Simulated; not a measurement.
## Optical response of WC (Qusongite)

Aim: the dielectric function of WC (Qusongite), and the optical constants that follow from it.

Main program and level: unnamed code; DFT, PBE, plane-wave PAW, default files, scalar-relativistic, independent-particle optical response without local fields.

## Step 1: The structure

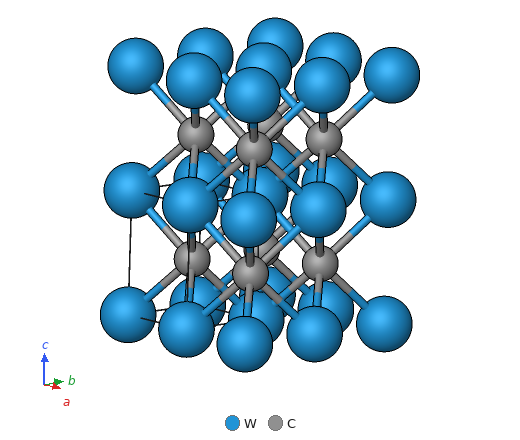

The starting structure, seen slightly off an axis (tungsten blue, carbon grey). 2×2×2 cells are drawn. Bonds to atoms that aren't drawn are left out. Some periodic images of atoms are drawn too.

## Step 2: Ground state and bands

The self-consistent density comes first; it also tells whether there is a gap, which decides the occupations and the need for a Drude term.

This step: DFT, PBE, plane-wave PAW, default files, scalar-relativistic, ground state.

input.yaml reads:

```yaml
crystal:
  lattice:
    - [2.9065, 0.0, 0.0]
    - [-1.45325, 2.5171028361, 0.0]
    - [0.0, 0.0, 2.8366]
  atoms:
    - { symbol: W, position: [0.0, 0.0, 0.0] }
    - { symbol: C, position: [0.6666666667, 0.3333333333, 0.5] }
kpoints:
  mp_grid: { grid: [9, 9, 8] }
  band_path:
    path:
      - [[0.0, 0.0, 0.0], [0.5, 0.0, 0.0], [0.33333333, 0.33333333, 0.0], [0.0, 0.0, 0.0], [0.0, 0.0, 0.5], [0.5, 0.0, 0.5], [0.33333333, 0.33333333, 0.5], [0.0, 0.0, 0.5]]
      - [[0.5, 0.0, 0.5], [0.5, 0.0, 0.0]]
      - [[0.33333333, 0.33333333, 0.0], [0.33333333, 0.33333333, 0.5]]
    npoints: 6
scf:
  occupations: { method: fermi_dirac, width: 0.05 }
  n_extra_bands: 6
hamiltonian:
  xc: pbe
  pseudopotentials: { kind: paw }
output:
  forces: true
  stress: true
  populations: true
  write_bands: true
  write_density: true
  write_potential: true
  elf: true
  volumetric_format: npy
```

Launch:

```bash
> dft run input.yaml --threads 4 --pin off --max-ram 8192MiB --backend cpu --events-out ev --progress --plain --runs-dir out
```

Numbers of over 12 decimals in the logs are rounded to 6 here.

The log of the run:

```text
scf.n_extra_bands = 6 over 9 filled bands (N_el = 18.0): the run solves 15 bands
Engine: dft, x86_64-unknown-linux-gnu
Pseudopotentials: kind: paw
Pseudopotential: W, paw, valence charge 14, recommended cutoff 420 eV (normal), W.paw
Pseudopotential: C, paw, valence charge 4, recommended cutoff 420 eV (normal), C.paw
Functional definition: PBE
  parameter kappa = 0.804
  parameter beta = 0.066725
  exchange = pbe_x(kappa = kappa, mu = beta*pi^2/3)
  correlation = pbe_c(beta = beta)
Crystal: 2 atoms, lattice volume = 20.752 Å³
Basis set: ecut = 420 eV, 405 PW (Γ), exchange–correlation on 40×40×40 points (8 copies of the dense FFT grid, shifted against one another)
Bands: 15, of which v1, the nominal top of the filled ones, is band 9 counted from 1 (8 counted from 0)
Symmetry: 12 space group operations
Space group: P-6m2 (ITA 187), of the structure as read, at distance tolerance 2.7e-5 Å
k-points: 60 of 648 (time reversal used)
Non-local potential: W, projectors of the file, l = 0: 3, l = 1: 2, l = 2: 2, l = 3: 1
Non-local potential: C, projectors of the file, l = 0: 2, l = 1: 2, l = 2: 1
PAW form: soft (Blöchl's): semilocal exchange-correlation on the pseudo side does not see the compensation charge
PAW one-centre angular grid: W, 590 points (default); XC on 64 Gauss nodes
PAW one-centre angular grid: C, 110 points (default); XC on 64 Gauss nodes
Initial density: superposition of atomic densities (neutral atoms: chi_scale 0, normalization atom), corrected by the library's trained network
Initial wavefunctions: pseudopotential atomic-orbital guess
Functional: x = pbe(κ = 0.804, μ = 0.219515), c = pbe(β = 0.066725)
SCF iter   1: F=—  HF=-10636.052088 eV  |F-HF|=—  |Δ(HF+E_count)|=         —  Δρ=7.07e-3  dr2=2.52e-3  ethr=1.77e-3  ⟨swp⟩=5.7  Hψ=4696  notcnv=0  defer=22
preconditioner: auto → none  [metal: Δε(μ)=0.103 eV  Ē_g=12.556 eV  σ=0.050 eV  W_gap=0.44  n_scr=8 (ndim 8)  ℏωp=25.8 eV  f_vac=0.000  D(μ)=0.44/eV (n_scr^D=0)  sad-step TF]
SCF iter   2: F=—  HF=-10636.054304 eV  |F-HF|=—  |Δ(HF+E_count)|=   2.22e-3  Δρ=4.10e-3  dr2=9.15e-4  ethr=1.40e-5  ⟨swp⟩=1.6  Hψ=1485  notcnv=0  defer=25
SCF iter   3: F=—  HF=-10636.055345 eV  |F-HF|=—  |Δ(HF+E_count)|=   1.04e-3  Δρ=2.54e-4  dr2=7.35e-6  ethr=5.08e-6  ⟨swp⟩=2.2  Hψ=1165  notcnv=0  defer=25
SCF iter   4: F=—  HF=-10636.055341 eV  |F-HF|=—  |Δ(HF+E_count)|=   3.72e-6  Δρ=6.91e-5  dr2=5.82e-7  ethr=4.09e-8  ⟨swp⟩=2.0  Hψ=1293  notcnv=0  defer=25
iter 5 did not close the SCF: its close was put off for the readings that it lacked (scf_convergence_deferred on its scf_iter line)
SCF iter   5: F=-10636.055341 eV  HF=-10636.055341 eV  |F-HF|=5.48e-10  |Δ(HF+E_count)|=   1.91e-7  Δρ=1.26e-5  dr2=1.92e-8  ethr=3.23e-9  ⟨swp⟩=2.0  Hψ=992  notcnv=0  defer=25
SCF iter   6: F=-10636.055341 eV  HF=-10636.055341 eV  |F-HF|=8.29e-10  |Δ(HF+E_count)|=   8.28e-9  Δρ=3.72e-6  dr2=1.57e-9  ethr=1.07e-10  ⟨swp⟩=9.6  Hψ=5417  notcnv=0
SCF 1 converged in 6 iterations: F = -10636.055341 eV  dr2 = 1.57e-9
  greatest PAW one-centre occupation: 1.000 electrons in one spin orbital (limit 2), on the W atom at site 0 (counted from 0), in its partial waves of l = 0
NSCF: frozen V_eff on 57 k-points
SCF converged after 6 iterations
Free energy (F): -10636.055341 eV
Harris-Foulkes:  -10636.055341 eV  (|F-HF|=8.29e-10)
Internal energy: -10636.051826 eV  (E = F + TS)
E sigma→0 (E₀):  -10636.053584 eV
Entropy (-TS):   -0.003515 eV (-1.758 meV/atom)
Fermi energy:    20.579950 eV
--- Per-component energies (eV) ---
  E_band       = -58.421877
  E_kinetic    = 542.038356
  E_local      = -664.717508  (includes V_loc(G=0)·N_el)
  E_nonlocal   = 25.466242
  E_hartree    = 235.170582
  E_xc         = -316.593514
  E_vxc        = -300.495368  (∫ρ·V_xc dr)
  E_paw        = -8661.156279  (= ΣΔE_a)
  E_vpaw       = -131.053733  (= ΣTr[D̂ρ^β])
  E_aug_tail   = -0.000062  (compensation charges beyond the density's cutoff)
  E_ewald      = -1796.259643
  E_smearing   = -0.003515  (= −TS)
  E_closure    = 0.000000  (closes the sum)
  Σ components = -10636.055341   (vs F -10636.055341, Δ=0.00e0)
--- Forces (eV/Å), atoms counted from 1 ---
  atom   1  W      0.00000000     0.00000000     0.00000000
  atom   2  C      0.00000000    -0.00000000     0.00000000
  max |Σ_I F_I| component: 3.24e-16 eV/Å
--- Stress (GPa, compression-positive) ---
        5.926057       0.000000      -0.000000
        0.000000       5.926057      -0.000000
       -0.000000      -0.000000       5.123827
  P = ⅓ Tr σ = 5.6586 GPa (56.586 kbar)
--- Band table (eV; the first three rows and the last of 60) ---
  k-point 0: bands = [... 5 lower, 16.2732, 17.2478, 17.2478, 20.6624, 23.8208, 23.8208, 26.1946, 26.1946, ... 2 higher]
  k-point 1: bands = [... 5 lower, 16.0422, 17.4186, 17.4186, 20.6806, 22.7339, 22.7339, 26.7239, 26.7239, ... 2 higher]
  k-point 2: bands = [... 5 lower, 14.9621, 17.8718, 17.8718, 21.2218, 21.2218, 21.5258, 26.5327, 26.5327, ... 2 higher]
  k-point 59: bands = [... 5 lower, 13.3665, 15.1880, 18.9647, 19.9446, 24.9920, 26.9657, 28.1846, 29.7326, ... 2 higher]
--- Löwdin populations: 2 sites ---
  site symbol       q [e]
     0      W     13.1942
     1      C      4.7235
  spilling = 0.004573 (of n_electrons = 18.000000)
```

It took 0.53 s on 4 threads of Intel Xeon 6975P-C (Granite Rapids), shared host; peak memory 0.46 GiB.

The column dr2 measures how far the density is from self-consistency, as an energy; F and HF (Harris–Foulkes) agree once it is small.

Numbers from this step:

```
free energy         : -10636.0553 eV
Fermi energy        : 20.58 eV
electrons           : 18
symmetry operations : 12
pressure            : 5.659 GPa
volume              : 20.75 Å³
gap on the path     : 0 eV
```

There are states at the Fermi level within the smearing, so the occupations stay smeared and the carriers get a Drude term. The cell is left with a pressure of 5.7 GPa, as it stands unrelaxed at this level.

Electronic bands along the path, in eV, zero at the Fermi level; # counts the bands kept:

```
    point     #2     #3     #4     #5     #6    #7    #8    #9
        Γ  -4.31  -3.33  -3.33   0.08   3.24  3.24  5.62  5.62
        M  -7.03  -3.62  -3.56  -0.47   2.35  4.55  4.88  6.86
        K  -6.56  -4.55  -3.45   0.62   0.98  2.06  3.23  9.19
        Γ  -4.31  -3.33  -3.33   0.08   3.24  3.24  5.62  5.62
        A  -8.63  -2.02  -2.02  -0.57  -0.57  3.66  4.53  4.53
        L  -6.45  -4.32  -4.19   0.30   4.45  5.31  6.64  9.18
        H  -7.21  -5.39  -1.61  -0.64   4.41  6.39  7.61  9.15
        A  -8.63  -2.02  -2.02  -0.57  -0.57  3.66  4.53  4.53
jump to L  -6.45  -4.32  -4.19   0.30   4.45  5.31  6.64  9.18
        M  -7.03  -3.62  -3.56  -0.47   2.35  4.55  4.88  6.86
jump to K  -6.56  -4.55  -3.45   0.62   0.98  2.06  3.23  9.19
        H  -7.21  -5.39  -1.61  -0.64   4.41  6.39  7.61  9.15
```

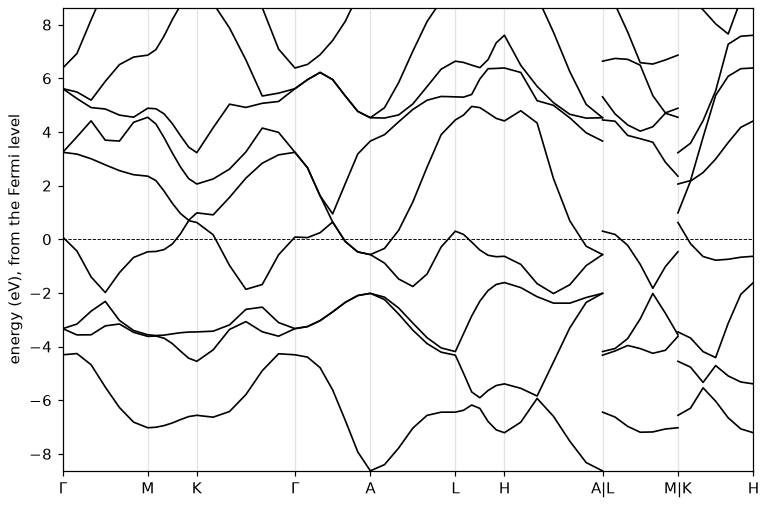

Electronic bands along the path.

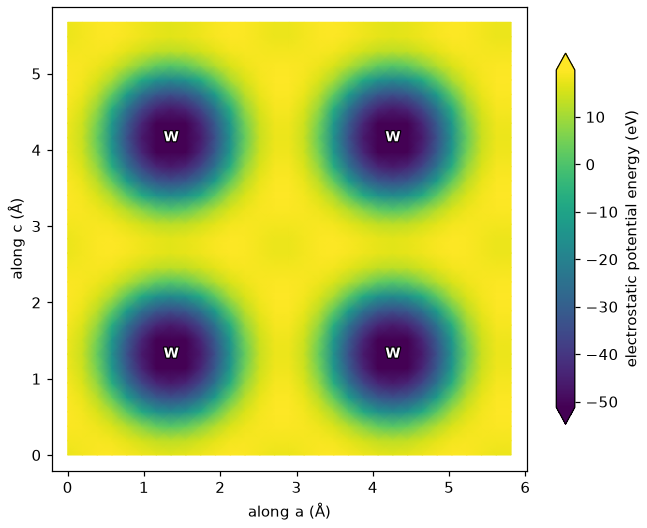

Electrostatic potential energy in the ac plane at fractional y = 0.000, with atoms of W within 0.2 Å of it. With pseudopotentials it is smooth inside the atoms' cores, unlike the true potential. The map starts off the cell's origin, so that atoms lie inside it.

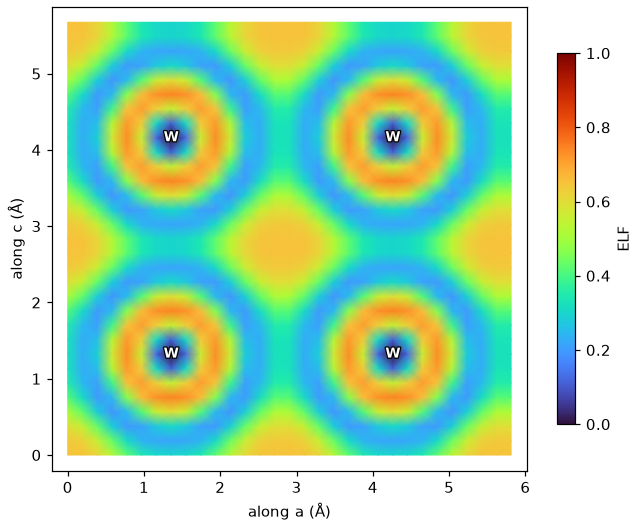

ELF in the ac plane at fractional y = 0.000, with atoms of W within 0.2 Å of it. It is the smooth field of the valence electrons, not physical close to the nuclei. The map starts off the cell's origin, so that atoms lie inside it.

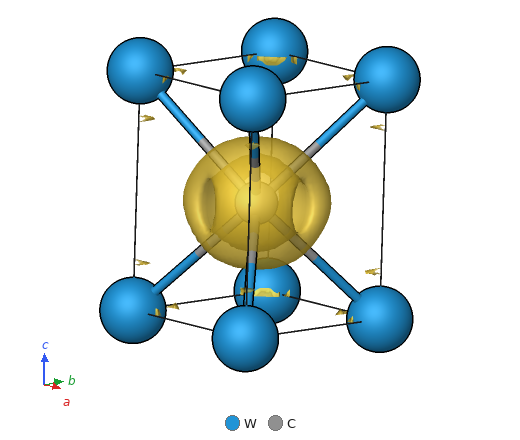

Surface of ELF = 0.73. Bonds to atoms that aren't drawn are left out.

(Continued in part 2 of 2.)

[Logs are printed without paths, hosts, clocks, repeated set-up lines and the standing remarks that a program may print on its own settings, such as how far it seeks lower states.]

[Hosts, paths, dates, database ids (printed as entryN), source tags and the programs' standing remarks are cut or masked in the printed files.]
